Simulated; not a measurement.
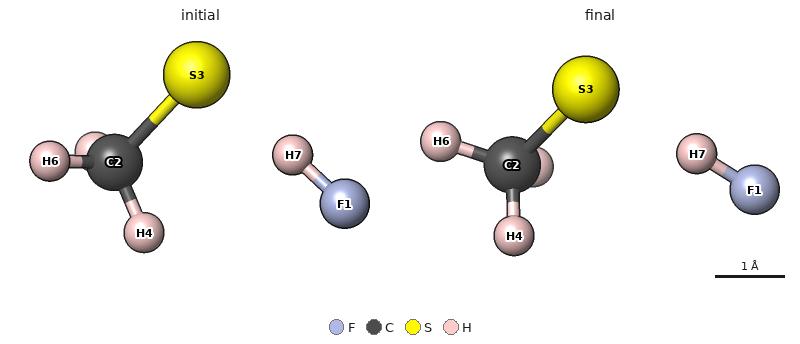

The structure of CH4FS (charge −1) before (left) and after (right) a relaxation, at one scale.

The picture is a ball-and-stick view, seen at a tilt.

Computed with RKS PBE0-D4/def2-TZVPD. (force threshold 0.005 eV/Å; at most 200 steps)

> What changed between the two?

The largest move after the best rigid fit is that of an H atom, 0.60 Å. By element the largest moves are H 0.60 Å, S 0.55 Å, F 0.51 Å, C 0.10 Å. Some distances before and after: H–S 1.837 → 1.889 Å, F–H 1.046 → 1.010 Å, C–S 1.841 → 1.817 Å, C–H 1.112 → 1.096 Å. After 23 accepted moves (27 points after the start) the energy has fallen by 0.038 eV. Largest force component: 0.51 eV/Å at the start, 0.0048 eV/Å at the end. The line search rejected the trial steps at points 8, 14, 16, 17 of the run. The forces were under the threshold at step 13, but the run went on from there. The run took roughly 2.1 core-minutes on a shared host.
